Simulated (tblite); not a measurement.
Frequency calculation of C2H3ClSi

The run: frequency calculation of C2H3ClSi, multiplicity 3. Method and program: GFN2-xTB, U-SCC (tblite 0.8.0).

The geometry was optimised with GFN2-xTB.

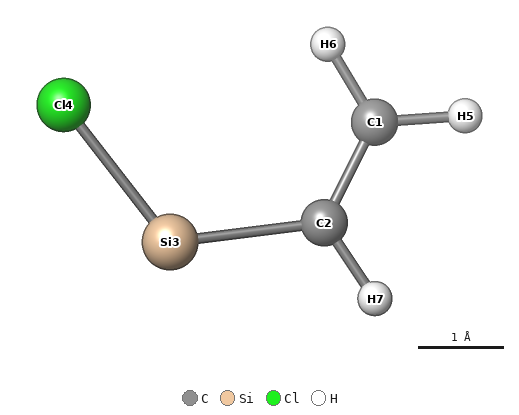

Figure 1. The structure as given in the input (ball-and-stick view, seen on its broad side; atoms are numbered from 1 in the order of the input).

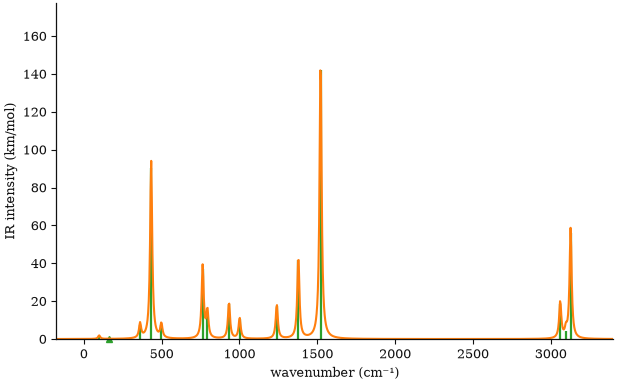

Figure 2. Harmonic infrared spectrum, unscaled: sticks (degenerate modes added up, dark ones marked on the axis) with a Lorentzian envelope of 16 cm⁻¹ full width, scaled to the tallest stick. 15 modes from 99 to 3127 cm⁻¹, none imaginary. The strongest line is at 1521 cm⁻¹ (142 km/mol). All modes, in cm⁻¹ (km/mol): 99 (1.8), 160 (0.1), 362 (7.5), 433 (90), 498 (7.2), 764 (37), 794 (13.8), 933 (18.4), 1001 (10.5), 1240 (17.3), 1378 (42), 1521 (142), 3061 (18.7), 3097 (4.1), 3127 (56).

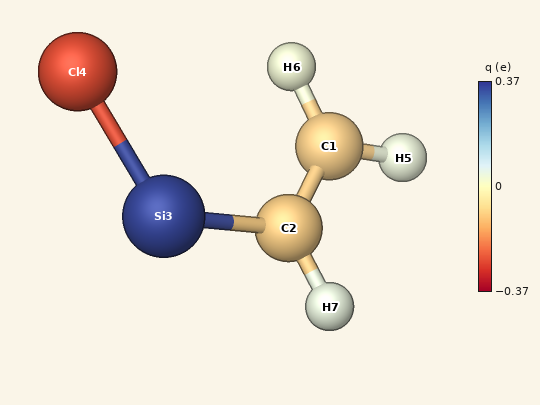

Figure 3. Mulliken charges, as the colour of each atom (ball-and-stick view, seen at a tilt; atoms are numbered from 1 in the order of the input). By element: C −0.10, Si +0.35, Cl −0.26 and H +0.03 to +0.04 e.

The input that produced these results follows, with the program's output.

## Input file (script.py)
```python
"""GFN2-xTB harmonic vibrations"""
import json
import numpy as np
from tblite.interface import Calculator
from tblite.interface import symbols_to_numbers
from ase.data import atomic_masses

symbols = list(map(str, np.loadtxt("geom.xyz", skiprows=2, usecols=0, dtype=str, ndmin=1)))
numbers = np.array(symbols_to_numbers(symbols))
positions = np.loadtxt("geom.xyz", skiprows=2, usecols=(1, 2, 3), ndmin=2) / 0.52917721

xtb = Calculator("GFN2-xTB", numbers, positions, charge=0, uhf=2)
xtb.set("verbosity", 0)
xtb.set("accuracy", 0.01)
xtb.add("spin-polarization", 1.0)
result = xtb.singlepoint()
h = 0.005  # bohr
n = positions.size
H, D = np.zeros((n, n)), np.zeros((n, 3))
for a in range(n):
    g, d = [], []
    for sign in (1, -1):
        x = positions.ravel().copy()
        x[a] += sign * h
        xtb.update(x.reshape(-1, 3))
        y = xtb.singlepoint()
        g.append(y.get('gradient').ravel())
        d.append(y.get('dipole'))
    H[a], D[a] = (g[0] - g[1]) / (2 * h), (d[0] - d[1]) / (2 * h)
mass = np.repeat(atomic_masses[numbers], 3)
H = (H + H.T) / 2 / np.sqrt(np.outer(mass, mass))
# project out translations and rotations
com = positions - atomic_masses[numbers] @ positions / atomic_masses[numbers].sum()
T = [np.tile(v, len(numbers)) for v in np.eye(3)] + [np.cross(com, v).ravel() for v in np.eye(3)]
U, sv, _ = np.linalg.svd((np.array(T) * np.sqrt(mass)).T)
Q = U[:, (sv > 1e-3 * sv.max()).sum():]
w, V = np.linalg.eigh(Q.T @ H @ Q)
freq = np.sign(w) * np.sqrt(np.abs(w)) * 5140.487
inten = (((Q @ V).T / np.sqrt(mass)) @ D) ** 2
inten = inten.sum(axis=1) * 974.88
print(f"E = {result.get('energy'):.8f} Eh, max gradient {np.abs(result.get('gradient')).max():.2e} Eh/bohr")
print("mode   frequency/cm^-1   IR/(km/mol)")
for i, (v, s) in enumerate(zip(freq, inten), 1):
    print(f"{i:4d} {v:14.2f} {s:14.3f}")
zpe = freq[freq > 0].sum() / 2 / 219474.63
print(f"imaginary modes: {(freq < -10).sum()}, zero-point energy {zpe:.6f} Eh = {zpe * 627.5095:.4f} kcal/mol")
out = {k: np.asarray(result.get(k)).tolist() for k in ("energy", "gradient", "charges", "dipole", "orbital-energies", "orbital-occupations")}
out.update(symbols=symbols, positions=(positions * 0.529177210903).tolist(), frequencies=freq.tolist(), intensities=inten.tolist(), zpe=zpe)
json.dump(out, open("results.json", "w"))
```

## File geom.xyz
```
7
start geometry
C     -0.198760     0.969185     0.252419
C      0.737451     0.015645     0.131883
Si     0.391727    -1.706164    -0.437275
Cl    -1.519542    -2.271885    -0.933990
H      0.058688     1.958886     0.589255
H     -1.234826     0.793444     0.021899
H      1.765252     0.240880     0.375810
```

Launch command:
```bash
python script.py
```

## The program's output
```
E = -11.99039818 Eh, max gradient 2.54e-05 Eh/bohr
mode   frequency/cm^-1   IR/(km/mol)
   1          98.59          1.792
   2         160.20          0.143
   3         361.55          7.456
   4         432.73         90.301
   5         498.41          7.221
   6         763.67         36.908
   7         793.84         13.829
   8         932.80         18.431
   9        1001.30         10.464
  10        1239.66         17.325
  11        1378.26         41.862
  12        1521.14        141.873
  13        3060.76         18.695
  14        3097.45          4.080
  15        3127.42         55.911
imaginary modes: 0, zero-point energy 0.042073 Eh = 26.4010 kcal/mol
```

## Key numbers

```tsv
quantity	value
outcome	converged
total energy	−11.990398 hartree
basis functions	29
largest force	0.002 eV/Å
zero-point energy	0.042073 hartree
dipole moment	0.69 D
wavenumbers, lowest and highest	99 and 3127 cm⁻¹
hardware	1 thread of Intel Xeon @ 2.70GHz, 189 GiB of memory available, shared host
wall time	0.8 s
peak memory	0.068 GiB
```
